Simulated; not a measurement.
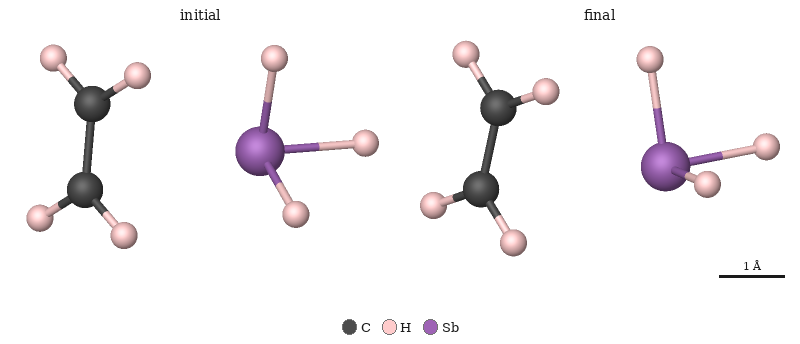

The structure of C2H7Sb before (left) and after (right) a relaxation, at one scale.

Style: ball-and-stick. Shown at a tilt.

Method: RKS PBE0-D4/def2-TZVP.

Input
```yaml
crystal:
  periodic: [false, false, false]
  atoms:
    - {symbol: C, position_ang: [0.345962, 0.322691, -1.607304]}
    - {symbol: C, position_ang: [-0.788803, -0.379940, -1.462419]}
    - {symbol: H, position_ang: [0.381133, 1.410828, -1.432873]}
    - {symbol: H, position_ang: [1.292089, -0.159039, -1.904304]}
    - {symbol: H, position_ang: [-0.824989, -1.468249, -1.635013]}
    - {symbol: H, position_ang: [-1.732727, 0.104943, -1.164249]}
    - {symbol: Sb, position_ang: [0.426901, -0.640639, 2.016074]}
    - {symbol: H, position_ang: [1.340795, 0.758838, 1.558590]}
    - {symbol: H, position_ang: [0.603354, -0.222249, 3.696762]}
    - {symbol: H, position_ang: [-1.043714, 0.272815, 1.934837]}
basis:
  gaussian: {orbitals: def2-TZVP}
hamiltonian: {xc: pbe0, dispersion: d4}
relax: {f_tol: 0.005, max_steps: 200}
```

Run as
```bash
dft run in.yaml --threads 4 --pin off --events-out ev --progress --plain --max-ram 9574MiB
```

Summarise the run.

H8 moves most after the best rigid fit: 0.63 Å. Largest moves by element: H 0.63 Å, Sb 0.27 Å, C 0.14 Å. Some distances before and after: Sb7–H9 1.741 → 1.713 Å, Sb7–H10 1.733 → 1.706 Å, C1–C2 1.343 → 1.324 Å, C1–H3 1.103 → 1.085 Å. After 24 accepted moves (28 points after the start) the energy has fallen by 0.053 eV. The largest force component goes from 0.64 to 0.0022 eV/Å. The line search rejected the trial steps at points 5, 10, 11, 14 of the run, counted from 0. The forces were under the threshold at step 12 (counted from 0), but the run went on from there. The run took 2.9 min on 4 threads of AMD EPYC 7R43 64-Core, on a shared host.

Limits of the set-up: the start holds two separate molecules, 3.2 Å apart at their closest, whose relative position is a soft coordinate.
